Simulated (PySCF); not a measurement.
The calculation's input:

```
{"job": {"kind": "nmr", "xc": "PBE0", "basis": "pcSseg-1"}, "charge": 0, "multiplicity": 1}
C      2.577551    -0.526335     0.163310
C      1.701941     0.321383    -0.342430
C      0.535945     0.839996     0.436880
F      0.343132     2.174009     0.169709
O     -0.640475     0.170316     0.061572
Al    -1.181691    -1.072591    -1.302964
C     -1.758655     0.481764     0.821455
F     -1.577570     0.039991     2.093004
H      2.494816    -0.901125     1.170183
H      3.402086    -0.891656    -0.422397
H      1.770782     0.705611    -1.348985
H      0.688096     0.759266     1.525073
H     -2.295979    -0.138745    -1.929207
H      0.173066    -1.270056    -2.051786
H     -1.694366    -2.182846    -0.307903
H     -1.940168     1.563187     0.871109
H     -2.605510    -0.060140     0.383467
```

Run with:

```sh
OMP_NUM_THREADS=1 python probes_run.py task.json out
```

Geometry: GFN2-xTB.

Theory: PBE0/pcSseg-1, SCF density, gas phase, non-relativistic (PySCF).

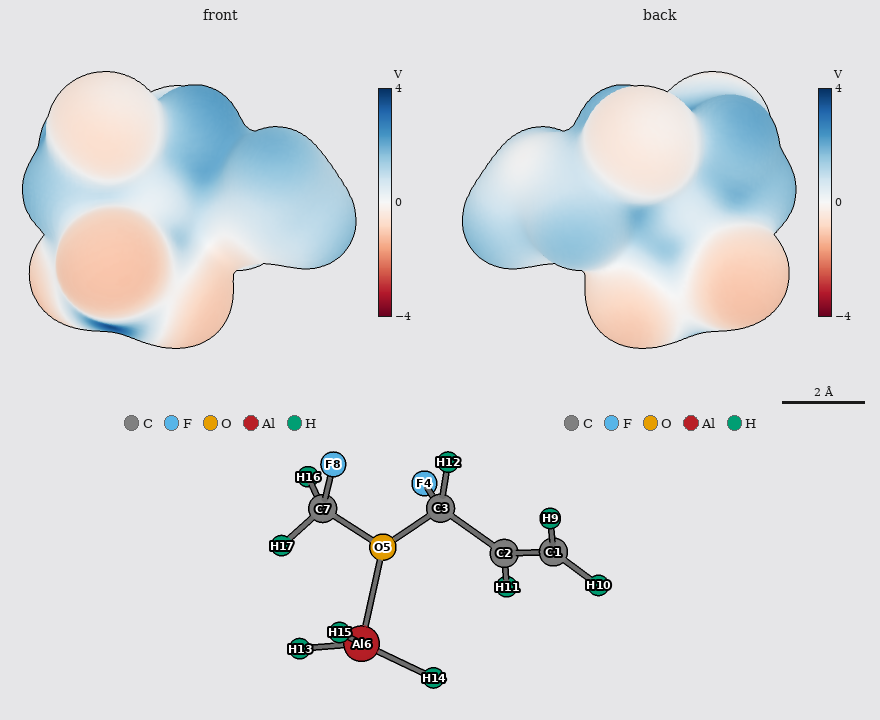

C$_{4}$H$_{9}$AlF$_{2}$O. The electrostatic potential painted on the density surface at 0.004 e/bohr³, seen from the front and from behind; red is negative and blue positive. The bare structure is drawn below in the same view.

Q: Where is the surface potential most negative and most positive?

A: The most negative region (about −1.1 V) lies over H13 and H15, the most positive (about +3.0 V) over Al6.

Q: What dipole moment does the calculation give?

A: Its dipole moment is 3.29 D.

Time and hardware: the PBE0/pcSseg-1 NMR shielding run behind this (17 atoms in its input) took 80 s of wall time on one thread of Intel Xeon at 2.7 GHz, with a peak memory of 0.84 GiB. The host was shared with other jobs.
